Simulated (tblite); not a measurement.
```xyz
17
charge 0, multiplicity 1
F    -2.3663   -0.7121   -1.4436
C    -1.3863   -0.5698   -0.5071
C    -0.4288   -1.5280   -0.5150
C     0.7119   -1.6169    0.3136
C     1.5770   -0.6475    0.7353
C     1.7443    0.6899    0.3010
C     0.9191    1.4649   -0.4602
B    -0.5708    1.4100   -0.7281
Si   -1.7134    0.8373    0.7294
H    -0.6045   -2.3819   -1.1646
H     0.9851   -2.6352    0.5709
H     2.3873   -1.0056    1.3616
H     2.7296    1.0873    0.5296
H     1.4050    2.3542   -0.8593
H    -1.0151    1.8431   -1.7240
H    -1.2132    0.4228    2.0437
H    -3.1678    0.9995    0.8068
```

Describe the molecule in this file.

Formula C₆H₈BFSi. Its SMILES string is `F/C1=C/C=C\C=C/B[SiH2]1`. Independent rings (smallest set): 1 of 8 members. Among its groups: alkene, C–F bond, Si–H bond, B–H bond. This geometry has C1 symmetry. Coordination, clear cases only: 6 C trigonal planar; 1 B trigonal planar.

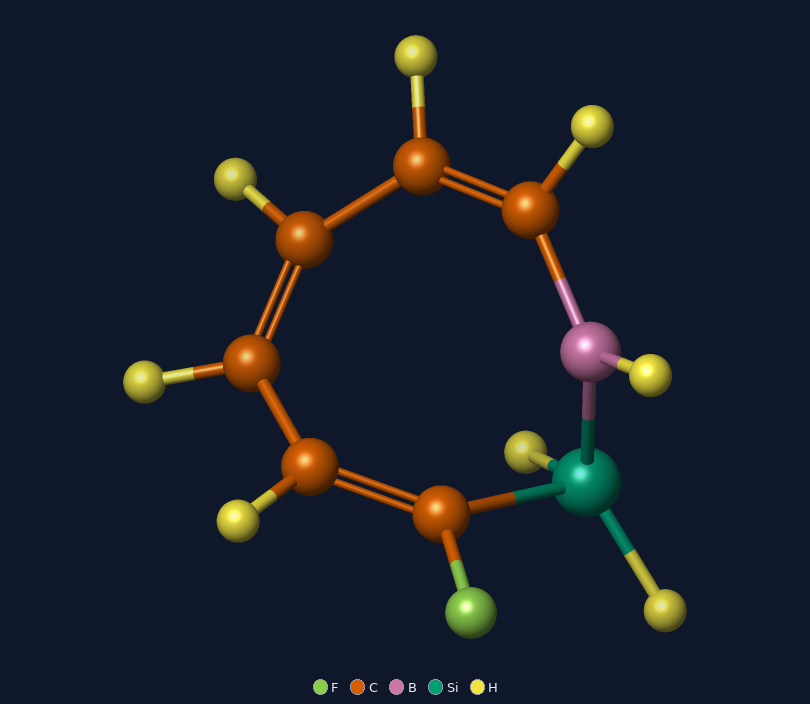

Source: calculation with tblite.

Time and hardware: the GFN2-xTB harmonic vibrations run behind this (17 atoms in its input) took 0.68 s of wall time on one thread of Arm Neoverse V1, with a peak memory of 0.18 GiB. The host was shared, so the time is rough.
